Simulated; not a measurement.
# Decaying states in the gap of Ca2BrClF2, part 2 of 3

Wanted: the relaxed cell of Ca2BrClF2, its band edges and its decay constants. It is built by putting Br for part of the Cl in the CaClF structure of space group P4/nmm, with the volume rescaled by atomic radii. The parent structure comes from the Materials Project.

PBE DFT, plane waves, PAW files (the session's first sound run).

So far. Step 2 (Cell and atoms at rest): The largest force component on a free atom ends at 0.0021 eV/Å.

The structure was built from a prototype and need not be the compound's stable phase.

**3. The bulk crystal and its band edges**

The energy window and the wavevectors of the next steps follow from the band edges, so these are searched first, off the mesh as well.

input.yaml reads:

```yaml
crystal:
  lattice:
    - [3.8417247471, 0.0, 0.0]
    - [0.0, 3.8417247471, 0.0]
    - [0.0, 0.0, 8.4502952498]
  atoms:
    - { symbol: Ca, position: [0.0, 0.5, 0.8340637607] }
    - { symbol: Ca, position: [0.5, 0.0, 0.1544680695] }
    - { symbol: Cl, position: [0.5, 0.0, 0.6929625291] }
    - { symbol: Br, position: [0.0, 0.5, 0.3258598437] }
    - { symbol: F, position: [0.5, 0.5, -0.0036771015] }
    - { symbol: F, position: [0.0, 0.0, -0.0036771015] }
kpoints:
  mp_grid: { grid: [6, 6, 4] }
  band_path: { path: [VBM, CBM], npoints: 30 }
scf:
  occupations: { method: fixed }
hamiltonian:
  xc: pbe
output:
  eigenvalues: true
  write_potential: true
  write_density: true
  volumetric_format: npy
```

The run is started by

```bash
$ dft run input.yaml --threads 2 --pin off --max-ram 4096MiB --backend cpu --events-out ev --progress --plain --runs-dir out
```

Numbers of over 12 decimals in the logs are rounded to 6 here.

The program printed:

```text
[...]
Crystal: 6 atoms, lattice volume = 124.717 Å³
Basis set: ecut = 420 eV, 2445 PW (Γ)
Bands: 30, of which v1, the nominal top of the filled ones, is band 24 counted from 1 (23 counted from 0)
Symmetry: 8 space group operations
[...]
k-points: 30 of 144 (time reversal used)
[...]
SCF iter   1: F=—  HF=-9126.012363 eV  |F-HF|=—  |Δ(HF+E_count)|=         —  Δρ=8.26e-4  dr2=6.99e-4  ethr=1.77e-3  ⟨swp⟩=6.0  Hψ=3642  notcnv=0  defer=114
[...]
SCF iter   6: F=-9126.013544 eV  HF=-9126.013544 eV  |F-HF|=1.32e-8  |Δ(HF+E_count)|=   4.64e-7  Δρ=7.31e-6  dr2=5.97e-8  ethr=2.08e-10  ⟨swp⟩=13.0  Hψ=5499  notcnv=0
SCF 1 converged in 6 iterations: F = -9126.013544 eV  dr2 = 5.97e-8
[...]
NSCF: frozen V_eff on 40 k-points
[...]
SCF converged after 6 iterations
Free energy (F): -9126.013544 eV
[...]
Internal energy: -9126.013544 eV  (E = F + TS)
E sigma→0 (E₀):  -9126.013544 eV
Fermi energy:    3.639247 eV
[...]
--- Band table (eV; the first three rows and the last of 30) ---
  k-point 0: bands = [... 20 lower, 2.7416, 3.3413, 3.5637, 3.5637, 8.8058, 8.8792, 9.4015, 9.9360, ... 2 higher]
  k-point 1: bands = [... 20 lower, 2.7458, 3.1601, 3.5602, 3.5602, 8.9093, 9.0669, 9.4972, 9.8870, ... 2 higher]
  k-point 2: bands = [... 20 lower, 2.7501, 2.8747, 3.5566, 3.5566, 8.9424, 9.4617, 9.5994, 9.8354, ... 2 higher]
  k-point 29: bands = [... 20 lower, 2.1043, 2.1043, 2.7839, 3.2068, 9.8667, 10.1054, 10.5681, 10.5944, ... 2 higher]
```

The job ended after 15 s (2 threads of AMD EPYC 7R43, shared host; peak memory 0.43 GiB; 30 s of CPU time).

The column dr2 measures how far the density is from self-consistency, as an energy; F and HF (Harris–Foulkes) agree once it is small.

This step gave:

```yaml
free_energy: -9126.0135 eV
fermi_energy: 3.639 eV
gap_on_the_k_mesh: 5.167 eV
gap_on_path: 5.167 eV, by band count; negative where bands overlap
direct_gap_on_path: 5.242 eV
edge_places_on_path: 0, 0.8983 1/A along the path
```

Electronic bands along the path, in eV, zero at the Fermi level (highest filled level under fixed occupations); v1 is the highest filled band, c1 the lowest empty one:

```
point     v4     v3     v2     v1    c1    c2    c3    c4
  VBM  -0.91  -0.73  -0.42   0.00  6.05  6.06  6.21  6.33
  CBM  -0.90  -0.30  -0.08  -0.08  5.17  5.24  5.76  6.30
```

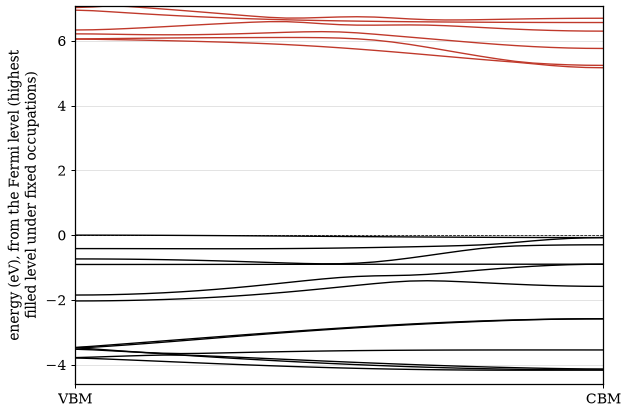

Electronic bands along the path; lines of filled and empty bands in two colours.

The searched edges give 5.17 eV, as on the mesh.

**4. Decaying states in the gap, plane (110), k-mesh 4×8×8**

This step: PBE DFT, plane waves, PAW files; complex bands by layer matching along the plane's normal.

The same crystal is laid in a cell whose first two vectors span the (110) plane (indices of the standard conventional cell, whose axes can be ordered otherwise than in the bulk input). At fixed energy and wavevector in the plane the solver finds all kz, real and complex. A few wavevectors are listed, (0, 0) and (-0.5, -0.5) in units of the plane's reciprocal vectors; the slowest state needn't be among them.

input.yaml reads:

```yaml
crystal:
  lattice:
    - [8.45029525, 0.0, 0.0]
    - [0.0, 5.43301924, 0.0]
    - [0.0, 2.71650962, 2.71650962]
  atoms:
    - { symbol: Ca, position: [0.8340637607, 0.5, 0.5] }
    - { symbol: Ca, position: [0.1544680695, 0.0, 0.5] }
    - { symbol: Cl, position: [0.6929625291, 0.0, 0.5] }
    - { symbol: Br, position: [0.3258598437, 0.5, 0.5] }
    - { symbol: F, position: [0.9963228985, 0.5, 0.0] }
    - { symbol: F, position: [0.9963228985, 0.0, 0.0] }
kpoints:
  mp_grid: { grid: [4, 8, 8] }
scf:
  occupations: { method: fixed }
hamiltonian:
  xc: pbe
output:
  eigenvalues: true
  transmission:
    leads: [[0, 0]]
    kpoints: [[0.0, 0.0], [-0.5, -0.5]]
    e_range: [-1.0, 6.17]
    de: 0.14
```

The program printed:

```text
[...]
Crystal: 6 atoms, lattice volume = 124.717 Å³
Basis set: ecut = 420 eV, 2445 PW (Γ)
Bands: 30, of which v1, the nominal top of the filled ones, is band 24 counted from 1 (23 counted from 0)
Symmetry: 8 space group operations
[...]
k-points: 45 of 256 (time reversal used)
[...]
SCF iter   1: F=—  HF=-9126.012466 eV  |F-HF|=—  |Δ(HF+E_count)|=         —  Δρ=8.26e-4  dr2=7.02e-4  ethr=1.77e-3  ⟨swp⟩=6.3  Hψ=5477  notcnv=0  defer=163
[...]
SCF iter   6: F=-9126.013636 eV  HF=-9126.013635 eV  |F-HF|=1.42e-8  |Δ(HF+E_count)|=   4.56e-7  Δρ=7.55e-6  dr2=6.24e-8  ethr=2.08e-10  ⟨swp⟩=13.6  Hψ=8314  notcnv=0
SCF 1 converged in 6 iterations: F = -9126.013636 eV  dr2 = 6.24e-8
[...]
transmission: 5 of 10 steps passed
transmission: 10 of 10 steps passed
SCF converged after 6 iterations
Free energy (F): -9126.013636 eV
[...]
Internal energy: -9126.013636 eV  (E = F + TS)
E sigma→0 (E₀):  -9126.013636 eV
Fermi energy:    3.639084 eV
[...]
--- Band table (eV; the first three rows and the last of 45) ---
  k-point 0: bands = [... 20 lower, 2.7416, 3.3412, 3.5636, 3.5636, 8.8058, 8.8792, 9.4014, 9.9360, ... 2 higher]
  k-point 1: bands = [... 20 lower, 2.5504, 3.1947, 3.2950, 3.3251, 9.3269, 9.3829, 9.6800, 10.1594, ... 2 higher]
  k-point 2: bands = [... 20 lower, 2.5314, 2.7666, 2.7707, 3.2375, 9.5358, 9.7403, 10.2537, 10.2560, ... 2 higher]
  k-point 44: bands = [... 20 lower, 2.7336, 2.9048, 3.2234, 3.6391, 9.6913, 9.6955, 9.8523, 9.9719, ... 2 higher]
--- Transmission ---
  basis      : 399 plane waves across, 5 finite elements along
  points     : 2, as listed
  energies   : 52 from -1.000000 to 6.140000 eV about the Fermi level, 0.140000 eV apart; the leads are filled to 2.583339 eV, and channels, transmission and decay are at 2.640000 eV
  crystal 0  : F2Ca2Cl1Br1, at the sites [0, 0], period 2.7165 Å: whole cells are its period
    offset         : up to 0.0000 Å between an atom of the period and one for which it stands
    channels       : 0.000000e0 a spin
    conductance    : none, the energies end too early or step too widely for 300 K: set another output.transmission.e_range or a lower de, or, where they end at an eighth of basis.ecutwfc, a higher one
    slowest decay  : 0.3861 /Å at (0.0000, 0.0000)
```

It took 2.1 min on 2 threads; peak memory 1.2 GiB.

This step gave:

| Property | Result |
| --- | --- |
| free energy | -9126.0136 eV |
| level to which the leads are filled | 2.583 eV from the Fermi level |
| decay constant at the filling level, zone centre | 0.3861 Å⁻¹ |
| decay constant at the filling level, slowest listed point | 0.3861 Å⁻¹ |

K parallel (0, 0); values up to 1.5 1/Å, a degenerate pair printed once or twice; energies at which all values exceed this have no row. Im kz of the slowest decaying states against energy, zero at the highest filled level on the SCF mesh:

```
energy (eV)  decay 1 (Å⁻¹)  decay 2 (Å⁻¹)  decay 3 (Å⁻¹)  decay 4 (Å⁻¹)
      -1.00         0.0940          0.326          0.532          0.547
      -0.02          0.101          0.122          0.438          0.483
       0.96          0.344          0.427          0.514          0.598
       1.94          0.390          0.489          0.533          0.629
       3.06          0.373          0.472          0.511          0.616
       4.04          0.304          0.393          0.457          0.566
       5.02          0.123          0.187          0.345          0.458
       6.00          0.128          0.266          0.270          0.387
```

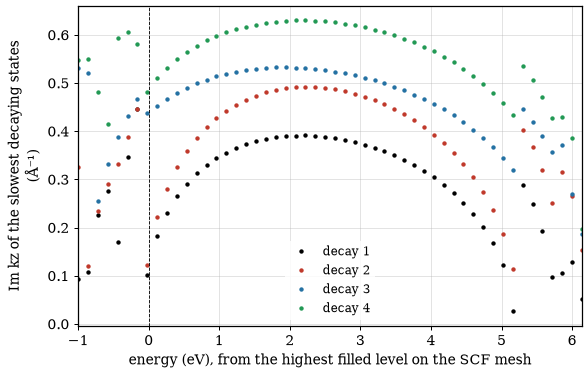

Im kz of the slowest decaying states against energy.

K parallel (-0.5, -0.5); values up to 1.5 1/Å, a degenerate pair printed once or twice; energies at which all values exceed this have no row. Table of Im kz of the slowest decaying states by energy, zero at the highest filled level on the SCF mesh:

```
energy (eV)  decay 1 (Å⁻¹)  decay 2 (Å⁻¹)  decay 3 (Å⁻¹)  decay 4 (Å⁻¹)
      -1.00         0.0697          0.470          0.552          0.878
      -0.02          0.585          0.677          0.689          0.882
       0.96          0.429          0.676          0.686          0.842
       1.94          0.546          0.690          0.697          0.809
       3.06          0.608          0.660          0.682          0.757
       4.04          0.601          0.619          0.637          0.712
       5.02          0.497          0.506          0.536          0.647
       6.00          0.167          0.207          0.243          0.486
```

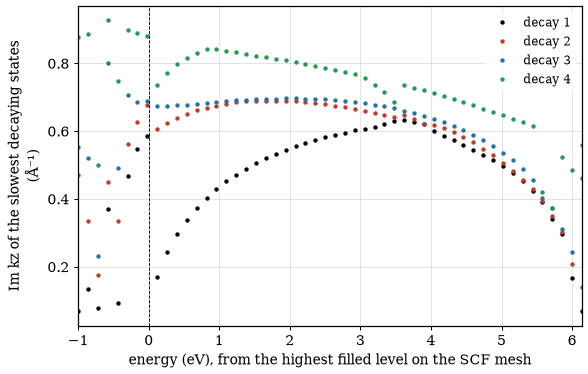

Im kz of the slowest decaying states, plotted against energy.

At the listed wavevectors the last open channel is at -0.02 eV and the next at +5.30 eV on the grid. At +2.64 eV, the grid energy nearest the filling level (the middle of the gap on the SCF mesh), the slowest state at the listed wavevectors decays with κ = 0.386 Å⁻¹, its amplitude falling by e over 2.6 Å. Through 1 nm of this crystal that state's transmission falls by exp(−2 × 0.386 Å⁻¹ × 10 Å) = 4.4e-4.

**5. Decay over the two-dimensional zone**

The listed points could miss the slowest state, so one energy near mid-gap is solved on a mesh of 4×8.

input.yaml, as its differences from that of step 4:

```diff
@@ -20,6 +20,2 @@
   eigenvalues: true
-  transmission:
-    leads: [[0, 0]]
-    kpoints: [[0.0, 0.0], [-0.5, -0.5]]
-    e_range: [-1.0, 6.17]
-    de: 0.14
+  transmission: { leads: [[0, 0]], kmesh: [4, 8], e_range: [2.58, 2.59], de: 0.05 }
```

The program printed:

```text
[...]
Crystal: 6 atoms, lattice volume = 124.717 Å³
Basis set: ecut = 420 eV, 2445 PW (Γ)
Bands: 30, of which v1, the nominal top of the filled ones, is band 24 counted from 1 (23 counted from 0)
Symmetry: 8 space group operations
[...]
k-points: 45 of 256 (time reversal used)
[...]
SCF iter   1: F=—  HF=-9126.012466 eV  |F-HF|=—  |Δ(HF+E_count)|=         —  Δρ=8.26e-4  dr2=7.02e-4  ethr=1.77e-3  ⟨swp⟩=6.3  Hψ=5477  notcnv=0  defer=163
[...]
SCF iter   6: F=-9126.013636 eV  HF=-9126.013635 eV  |F-HF|=1.42e-8  |Δ(HF+E_count)|=   4.56e-7  Δρ=7.55e-6  dr2=6.24e-8  ethr=2.08e-10  ⟨swp⟩=13.6  Hψ=8314  notcnv=0
SCF 1 converged in 6 iterations: F = -9126.013636 eV  dr2 = 6.24e-8
[...]
transmission: 16 of 60 steps passed
transmission: 32 of 60 steps passed
transmission: 48 of 60 steps passed
transmission: 60 of 60 steps passed
SCF converged after 6 iterations
Free energy (F): -9126.013636 eV
[...]
Internal energy: -9126.013636 eV  (E = F + TS)
E sigma→0 (E₀):  -9126.013636 eV
Fermi energy:    3.639084 eV
[...]
--- Band table (eV; the first three rows and the last of 45) ---
  k-point 0: bands = [... 20 lower, 2.7416, 3.3412, 3.5636, 3.5636, 8.8058, 8.8792, 9.4014, 9.9360, ... 2 higher]
  k-point 1: bands = [... 20 lower, 2.5504, 3.1947, 3.2950, 3.3251, 9.3269, 9.3829, 9.6800, 10.1594, ... 2 higher]
  k-point 2: bands = [... 20 lower, 2.5314, 2.7666, 2.7707, 3.2375, 9.5358, 9.7403, 10.2537, 10.2560, ... 2 higher]
  k-point 44: bands = [... 20 lower, 2.7336, 2.9048, 3.2234, 3.6391, 9.6913, 9.6955, 9.8523, 9.9719, ... 2 higher]
--- Transmission ---
  basis      : 399 plane waves across, 4 finite elements along
  points     : 15, standing for a mesh of 4 x 8
  energies   : 1 from 2.580000 to 2.580000 eV about the Fermi level; the leads are filled to 2.583339 eV, and channels, transmission and decay are at 2.580000 eV
[...]
channels       : 0.000000e0 a spin
    conductance    : none, crystal 0 has no channel at the energies, or these end too early or step too widely for 300 K: set another output.transmission.e_range or a lower de, or, where they end at an eighth of basis.ecutwfc, a higher one
    slowest decay  : 0.3874 /Å at (0.0000, 0.0000)
```

The job ended after 56 s (2 threads; peak memory 1.3 GiB).

This step gave:

| Item | Value |
| --- | --- |
| least decay constant on the mesh | 0.3874 Å⁻¹ |

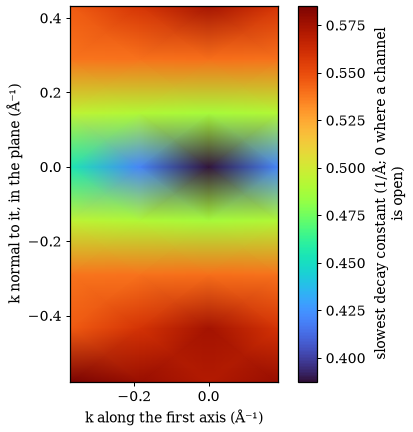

Slowest decay constant (1/Å; 0 where a channel is open) over k1 and k2. At 2.5800 eV from the Fermi level.

The least value on the mesh is 0.387 Å⁻¹ at +2.58 eV. At that energy the listed points give about 0.387 Å⁻¹ by interpolation, so the mesh holds no clearly slower state.

**6. Complex bands, plane (100), k-mesh 6×4×6**

The same for the (100) plane, at (0, 0), (0, -0.5) and (-0.5, -0.5), to see how the decay depends on direction.

input.yaml reads:

```yaml
crystal:
  lattice:
    - [3.841724747, 0.0, 0.0]
    - [0.0, 8.45029525, 0.0]
    - [0.0, 0.0, 3.841724747]
  atoms:
    - { symbol: Ca, position: [0.5, 0.8340637607, 0.0] }
    - { symbol: Ca, position: [0.0, 0.1544680695, 0.5] }
    - { symbol: Cl, position: [0.0, 0.6929625291, 0.5] }
    - { symbol: Br, position: [0.5, 0.3258598437, 0.0] }
    - { symbol: F, position: [0.5, 0.9963228985, 0.5] }
    - { symbol: F, position: [0.0, 0.9963228985, 0.0] }
kpoints:
  mp_grid: { grid: [6, 4, 6] }
scf:
  occupations: { method: fixed }
hamiltonian:
  xc: pbe
output:
  eigenvalues: true
  transmission:
    leads: [[0, 0]]
    kpoints: [[0.0, 0.0], [0.0, -0.5], [-0.5, -0.5]]
    e_range: [-1.0, 6.17]
    de: 0.14
```

The program printed:

```text
[...]
Crystal: 6 atoms, lattice volume = 124.717 Å³
Basis set: ecut = 420 eV, 2445 PW (Γ)
Bands: 30, of which v1, the nominal top of the filled ones, is band 24 counted from 1 (23 counted from 0)
Symmetry: 8 space group operations
[...]
k-points: 30 of 144 (time reversal used)
[...]
SCF iter   1: F=—  HF=-9126.012345 eV  |F-HF|=—  |Δ(HF+E_count)|=         —  Δρ=8.27e-4  dr2=7.01e-4  ethr=1.77e-3  ⟨swp⟩=6.0  Hψ=3647  notcnv=0  defer=113
[...]
SCF iter   6: F=-9126.013544 eV  HF=-9126.013544 eV  |F-HF|=1.13e-8  |Δ(HF+E_count)|=   4.71e-7  Δρ=7.52e-6  dr2=6.18e-8  ethr=2.08e-10  ⟨swp⟩=13.0  Hψ=5422  notcnv=0
SCF 1 converged in 6 iterations: F = -9126.013544 eV  dr2 = 6.18e-8
[...]
transmission: 8 of 24 steps passed
transmission: 16 of 24 steps passed
transmission: 24 of 24 steps passed
SCF converged after 6 iterations
Free energy (F): -9126.013544 eV
[...]
Internal energy: -9126.013544 eV  (E = F + TS)
E sigma→0 (E₀):  -9126.013544 eV
Fermi energy:    3.639252 eV
[...]
--- Band table (eV; the first three rows and the last of 30) ---
  k-point 0: bands = [... 20 lower, 2.7416, 3.3413, 3.5637, 3.5637, 8.8058, 8.8792, 9.4014, 9.9360, ... 2 higher]
  k-point 1: bands = [... 20 lower, 2.7391, 3.0125, 3.3174, 3.5820, 9.2165, 9.3339, 9.6730, 10.1318, ... 2 higher]
  k-point 2: bands = [... 20 lower, 2.6289, 2.7347, 3.2330, 3.6191, 9.6099, 9.6668, 9.9178, 10.1536, ... 2 higher]
  k-point 29: bands = [... 20 lower, 2.1043, 2.1043, 2.7839, 3.2068, 9.8667, 10.1054, 10.5681, 10.5944, ... 2 higher]
--- Transmission ---
  basis      : 289 plane waves across, 8 finite elements along
  points     : 3, as listed
[...]
crystal 0  : Ca2Br1F2Cl1, at the sites [0, 0], period 3.8417 Å: whole cells are its period
[...]
channels       : 0.000000e0 a spin
[...]
slowest decay  : 0.3366 /Å at (0.0000, 0.0000)
```

Elapsed: 81 s, on 2 threads; peak memory 0.92 GiB; 2.2 min of CPU time.

Numbers from this step:

```
free energy                                               : -9126.0135 eV
decay constant at the filling level, zone centre          : 0.3366 Å⁻¹
decay constant at the filling level, slowest listed point : 0.3366 Å⁻¹
```

(Part 2 of 3 ends here.)

[Logs are printed without paths, hosts, clocks, repeated set-up lines and the standing remarks that a program may print on its own settings, such as how far it seeks lower states.]

[Hosts, paths, dates, database ids (printed as entryN), source tags and the programs' standing remarks are cut or masked in the printed files.]
